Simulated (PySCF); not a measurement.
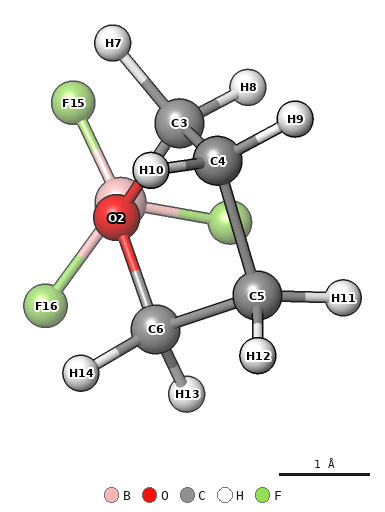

Starting structure of C4H8BF3O. Style: ball-and-stick. Shown from a free direction.

The start comes from GFN2-xTB. Its atoms were then displaced at random by about 0.03 Å.

Level of theory: PySCF 2.14.0, density-fitted response routines, PBE0-D3(BJ)/def2-SVP geometry optimisation, gas phase.

```xyz
17

B     0.4082    0.5694   -2.0753
O     0.3254    0.6431   -0.4137
C     1.0455   -0.4252    0.1469
C     0.5349   -0.6818    1.5002
C    -1.0444   -0.5016    1.1243
C    -0.9825    0.7146    0.1855
H     2.1690   -0.0851    0.2430
H     1.1011   -1.2769   -0.4979
H     0.6433   -1.6722    1.9369
H     0.7479    0.0350    2.2837
H    -1.4544   -1.3713    0.6741
H    -1.6403   -0.2626    2.0411
H    -1.8116    0.6887   -0.6210
H    -1.0951    1.6680    0.7341
F     1.6412    0.6303   -2.3931
F    -0.3396    1.7978   -2.3867
F    -0.2774   -0.4708   -2.4219
```

Question: Where does the relaxation end?

Answer: The atom that moves furthest after the best rigid fit is F17 (0.11 Å). Largest moves by element: F 0.11 Å, H 0.11 Å, B 0.10 Å, C 0.10 Å, O 0.04 Å. Among the contacts that change: B1–F16 1.471 → 1.355 Å, C4–C5 1.633 → 1.526 Å, C3–H7 1.178 → 1.097 Å, B1–F15 1.275 → 1.354 Å. Among the angles between lasting bonds that change: C3–C4–H10 118.8° → 110.6°, C3–C4–H9 119.6° → 112.0°, C4–C3–H7 107.9° → 115.3°. Over 11 geometry steps the energy falls by 105.7 kJ/mol. Cost: 2.1 min on 1 thread of Arm Neoverse V2, on a shared host.

History of the run:

| step | E − E(0), kJ/mol |
| --- | --- |
| 0 | 0.00 |
| 1 | -92.07 |
| 2 | -103.61 |
| 3 | -105.10 |
| 4 | -105.37 |
| 5 | -105.52 |
| 6 | -105.61 |
| 7 | -105.64 |
| 8 | -105.65 |
| 9 | -105.67 |
| 10 | -105.69 |
| 11 | -105.72 |

The structure at the end:

```xyz
17

B     0.3154    0.6151   -2.0882
O     0.3183    0.6134   -0.4356
C     1.1351   -0.4030    0.1935
C     0.4309   -0.6780    1.5056
C    -1.0352   -0.4871    1.1280
C    -0.9764    0.7161    0.2092
H     2.1527   -0.0037    0.2816
H     1.1433   -1.2820   -0.4683
H     0.6575   -1.6812    1.8921
H     0.7333    0.0561    2.2696
H    -1.4050   -1.3641    0.5746
H    -1.6934   -0.3208    1.9918
H    -1.7398    0.7343   -0.5776
H    -0.9926    1.6718    0.7536
F     1.6362    0.5676   -2.3840
F    -0.3336    1.7655   -2.3890
F    -0.3753   -0.5209   -2.3967
```

After the run, drawn alike:

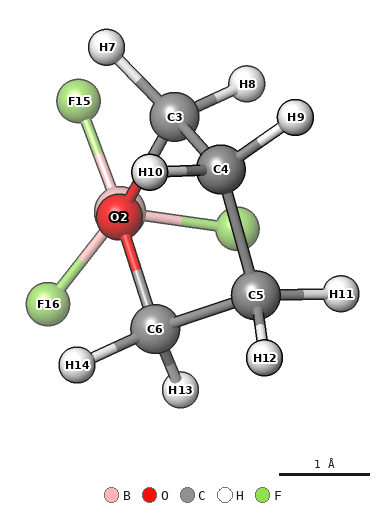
